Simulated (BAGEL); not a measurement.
# One shape, several levels: CH4N2Si (SMILES N#C[SiH2]N)

Wanted: a comparison of 3 runs (HF/STO-3G, HF/3-21G, HF/6-31G*) of CH4N2Si. 

The calculation is run with BAGEL 1.2.2.

## Step 1: The molecule

CH4N2Si: 8 atoms, total charge 0, spin state singlet. As SMILES, `N#C[SiH2]N`. One bond was lengthened or shortened from a relaxed shape.

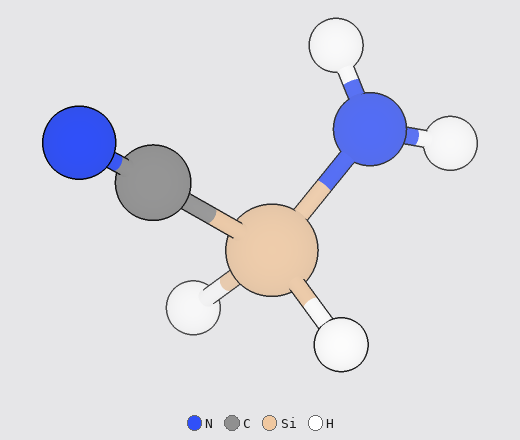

The structure, seen from a chosen angle (nitrogen blue, carbon grey, silicon light orange, hydrogen white).

## Step 2: The energy at HF/STO-3G (density fitting with qzvpp-jkfit) (run 1)

hf.json

```json
{ "bagel" : [

{
  "title" : "molecule",
  "basis" : "sto-3g",
  "df_basis" : "qzvpp-jkfit",
  "angstrom" : true,
  "geometry" : [
    { "atom" : "N", "xyz" : [       1.522041,      -0.946873,       2.190226 ] },
    { "atom" : "C", "xyz" : [       0.946971,      -0.384973,       1.374846 ] },
    { "atom" : "Si", "xyz" : [       0.033951,       0.552197,       0.040746 ] },
    { "atom" : "N", "xyz" : [      -1.211819,      -0.533203,      -0.424124 ] },
    { "atom" : "H", "xyz" : [       1.198110,       0.950600,      -1.119790 ] },
    { "atom" : "H", "xyz" : [      -0.602619,       1.729567,       0.624286 ] },
    { "atom" : "H", "xyz" : [      -1.945949,      -0.225153,      -1.039754 ] },
    { "atom" : "H", "xyz" : [      -1.003559,      -1.505913,      -0.586874 ] }
  ]
},

{
  "title" : "hf"
},

{
  "title" : "print",
  "file" : "orbitals.molden",
  "orbitals" : true
}

]}
```

Run with:

```console
BAGEL_NUM_THREADS=1 BAGEL hf.json > hf.out
```

Output:

```text
* using 1 threads per process

  ===============================================================
  ===============================================================

  *** Geometry ***

  { "atom" : "N", "xyz" : [      2.876241,     -1.789331,      4.138927 ] },
  { "atom" : "C", "xyz" : [      1.789516,     -0.727494,      2.598082 ] },
  { "atom" : "Si", "xyz" : [      0.064158,      1.043501,      0.076999 ] },
  { "atom" : "N", "xyz" : [     -2.290006,     -1.007608,     -0.801478 ] },
  { "atom" : "H", "xyz" : [      2.264100,      1.796374,     -2.116096 ] },
  { "atom" : "H", "xyz" : [     -1.138785,      3.268408,      1.179730 ] },
  { "atom" : "H", "xyz" : [     -3.677311,     -0.425478,     -1.964850 ] },
  { "atom" : "H", "xyz" : [     -1.896452,     -2.845763,     -1.109031 ] },

  Number of auxiliary basis functions:      429

  Since a DF basis is specified, we compute 2- and 3-index integrals:
    o Being stored without compression. Storage requirement is 0.003 GB

  Number of basis functions:       28
  Number of electrons      :       38

    * METHOD: MOLECULE                             0.11

  *** RHF ***

  === Nuclear Repulsion ===
   140.1231346545

      * DIIS with orbital gradients will be used.

  === RHF iteration (sto-3g) ===
      0       -432.67379582          0.02537563           0.01
      1       -432.72075189          0.02173192           0.01
      2       -432.79444317          0.00178427           0.01
      3       -432.79549468          0.00046215           0.01
      4       -432.79560409          0.00009457           0.01
      5       -432.79560833          0.00001970           0.01
      6       -432.79560857          0.00000490           0.01
      7       -432.79560858          0.00000273           0.01
      8       -432.79560859          0.00000105           0.01
      9       -432.79560859          0.00000048           0.01
     10       -432.79560859          0.00000011           0.01
     11       -432.79560859          0.00000003           0.01
     12       -432.79560859          0.00000001           0.01
    * SCF iteration converged.

    * Permanent dipole moment:
           (    0.630122,    -0.629879,     1.325244) a.u.

    * METHOD: HF                                   0.21

    * METHOD: PRINT                                0.00

  ===============================================================
```

Wall time 0.56 s (1 thread of Arm Neoverse V2, shared host).

## Step 3: The energy at HF/3-21G (density fitting with qzvpp-jkfit) (run 2)

calc.json

```json
{ "bagel": [

{
  "title": "molecule",
  "basis": "3-21g",
  "df_basis": "qzvpp-jkfit",
  "angstrom": true,
  "geometry": [
    { "atom": "N", "xyz": [    1.522041,   -0.946873,    2.190226 ] },
    { "atom": "C", "xyz": [    0.946971,   -0.384973,    1.374846 ] },
    { "atom": "Si", "xyz": [    0.033951,    0.552197,    0.040746 ] },
    { "atom": "N", "xyz": [   -1.211819,   -0.533203,   -0.424124 ] },
    { "atom": "H", "xyz": [    1.198110,    0.950600,   -1.119790 ] },
    { "atom": "H", "xyz": [   -0.602619,    1.729567,    0.624286 ] },
    { "atom": "H", "xyz": [   -1.945949,   -0.225153,   -1.039754 ] },
    { "atom": "H", "xyz": [   -1.003559,   -1.505913,   -0.586874 ] }
  ]
},
{ "title": "hf" },
{ "title": "print", "file": "orbitals.molden", "orbitals": true }

]}
```

Run with:

```console
BAGEL_NUM_THREADS=1 BAGEL calc.json > calc.out
```

Output:

```text
* using 1 threads per process

  ===============================================================
  ===============================================================

  *** Geometry ***

  { "atom" : "N", "xyz" : [      2.876241,     -1.789331,      4.138927 ] },
  { "atom" : "C", "xyz" : [      1.789516,     -0.727494,      2.598082 ] },
  { "atom" : "Si", "xyz" : [      0.064158,      1.043501,      0.076999 ] },
  { "atom" : "N", "xyz" : [     -2.290006,     -1.007608,     -0.801478 ] },
  { "atom" : "H", "xyz" : [      2.264100,      1.796374,     -2.116096 ] },
  { "atom" : "H", "xyz" : [     -1.138785,      3.268408,      1.179730 ] },
  { "atom" : "H", "xyz" : [     -3.677311,     -0.425478,     -1.964850 ] },
  { "atom" : "H", "xyz" : [     -1.896452,     -2.845763,     -1.109031 ] },

  Number of auxiliary basis functions:      429

  Since a DF basis is specified, we compute 2- and 3-index integrals:
    o Being stored without compression. Storage requirement is 0.008 GB

  Number of basis functions:       48
  Number of electrons      :       38

    * METHOD: MOLECULE                             0.11

  *** RHF ***

  === Nuclear Repulsion ===
   140.1231346545

      * DIIS with orbital gradients will be used.

  === RHF iteration (3-21g) ===
      0       -435.49574522          0.03141354           0.02
      1       -435.58535035          0.02441254           0.02
      2       -435.67483825          0.00330430           0.02
      3       -435.67705907          0.00141241           0.02
      4       -435.67746137          0.00019734           0.02
      5       -435.67747764          0.00006122           0.02
      6       -435.67747943          0.00001992           0.02
      7       -435.67747966          0.00000763           0.02
      8       -435.67747969          0.00000514           0.02
      9       -435.67747970          0.00000290           0.02
     10       -435.67747971          0.00000109           0.02
     11       -435.67747971          0.00000041           0.02
     12       -435.67747971          0.00000010           0.02
     13       -435.67747971          0.00000003           0.02
     14       -435.67747971          0.00000001           0.02
     15       -435.67747971          0.00000001           0.02
    * SCF iteration converged.

    * Permanent dipole moment:
           (    0.889804,    -0.416884,     1.389517) a.u.

    * METHOD: HF                                   0.42

    * METHOD: PRINT                                0.00

  ===============================================================
```

Run time: 0.78 s. Hardware: 1 thread of Arm Neoverse V2, shared host.

## Step 4: A single-point energy at HF/6-31G(d) (density fitting with qzvpp-jkfit, spherical functions) (run 3)

calc.json

```json
{ "bagel" : [

{
  "title" : "molecule",
  "basis" : "6-31gs.json",
  "df_basis" : "qzvpp-jkfit",
  "angstrom" : true,
  "geometry" : [
    { "atom" : "N", "xyz" : [    1.522041,   -0.946873,    2.190226 ] },
    { "atom" : "C", "xyz" : [    0.946971,   -0.384973,    1.374846 ] },
    { "atom" : "Si", "xyz" : [    0.033951,    0.552197,    0.040746 ] },
    { "atom" : "N", "xyz" : [   -1.211819,   -0.533203,   -0.424124 ] },
    { "atom" : "H", "xyz" : [    1.198110,    0.950600,   -1.119790 ] },
    { "atom" : "H", "xyz" : [   -0.602619,    1.729567,    0.624286 ] },
    { "atom" : "H", "xyz" : [   -1.945949,   -0.225153,   -1.039754 ] },
    { "atom" : "H", "xyz" : [   -1.003559,   -1.505913,   -0.586874 ] }
  ]
},
{
  "title" : "hf"
},
{
  "title" : "print",
  "file" : "orbitals.molden",
  "orbitals" : true
}

]}
```

The basis set 6-31G* is read from a file made from the Basis Set Exchange's data (not shown).

Run with:

```console
BAGEL_NUM_THREADS=1 BAGEL calc.json > calc.out
```

Output:

```text
* using 1 threads per process

  ===============================================================
  ===============================================================

  *** Geometry ***

  { "atom" : "N", "xyz" : [      2.876241,     -1.789331,      4.138927 ] },
  { "atom" : "C", "xyz" : [      1.789516,     -0.727494,      2.598082 ] },
  { "atom" : "Si", "xyz" : [      0.064158,      1.043501,      0.076999 ] },
  { "atom" : "N", "xyz" : [     -2.290006,     -1.007608,     -0.801478 ] },
  { "atom" : "H", "xyz" : [      2.264100,      1.796374,     -2.116096 ] },
  { "atom" : "H", "xyz" : [     -1.138785,      3.268408,      1.179730 ] },
  { "atom" : "H", "xyz" : [     -3.677311,     -0.425478,     -1.964850 ] },
  { "atom" : "H", "xyz" : [     -1.896452,     -2.845763,     -1.109031 ] },

  Number of auxiliary basis functions:      429

  Since a DF basis is specified, we compute 2- and 3-index integrals:
    o Being stored without compression. Storage requirement is 0.016 GB

  Number of basis functions:       68
  Number of electrons      :       38

    * METHOD: MOLECULE                             0.15

  *** RHF ***

  === Nuclear Repulsion ===
   140.1231346545

      * DIIS with orbital gradients will be used.

  === RHF iteration (6-31gs.json) ===
      0       -437.73037506          0.02860980           0.03
      1       -437.87098882          0.02263685           0.03
      2       -438.01603167          0.00297948           0.03
      3       -438.01898212          0.00141878           0.03
      4       -438.01968535          0.00018139           0.03
      5       -438.01970312          0.00006228           0.03
      6       -438.01970550          0.00002288           0.03
      7       -438.01970591          0.00000580           0.03
      8       -438.01970595          0.00000354           0.03
      9       -438.01970596          0.00000199           0.03
     10       -438.01970597          0.00000060           0.03
     11       -438.01970597          0.00000015           0.03
     12       -438.01970597          0.00000007           0.03
     13       -438.01970597          0.00000003           0.03
     14       -438.01970597          0.00000001           0.03
     15       -438.01970597          0.00000000           0.03
    * SCF iteration converged.

    * Permanent dipole moment:
           (    0.995488,    -0.434562,     1.382835) a.u.

    * METHOD: HF                                   0.58

    * METHOD: PRINT                                0.01

  ===============================================================
```

Run time: 0.99 s. Hardware: 1 thread of Arm Neoverse V2, shared host; peak memory 0.087 GiB.

## Step 5: The series

```csv
run,level,energy (Eh),dipole moment (D),HOMO energy (eV),LUMO energy (eV),wall time
1,HF/STO-3G (density fitting with qzvpp-jkfit),-432.795609,4.06,-8.76,9.31,0.56 s
2,HF/3-21G (density fitting with qzvpp-jkfit),-435.677480,4.33,-11.06,3.48,0.78 s
3,"HF/6-31G* (density fitting with qzvpp-jkfit, spherical functions)",-438.019706,4.47,-11.40,2.98,0.99 s
```

## Step 6: What came out

| quantity | value |
| --- | --- |
| run 3: total energy | -438.01971 Eh |
| run 3: dipole moment | 4.47 D |
| run 3: HOMO energy | -11.40 eV |
| run 3: LUMO energy | 2.98 eV |
| run 3: HOMO–LUMO gap | 14.38 eV |

The dipole moment (its size) runs from 4.06 D (HF/STO-3G) to 4.47 D (HF/6-31G*). The HOMO–LUMO gap runs from 14.38 eV (HF/6-31G*) to 18.07 eV (HF/STO-3G). In run 1 the basis is minimal, so the values are rough. All runs together took 2.3 s, the longest 0.99 s.
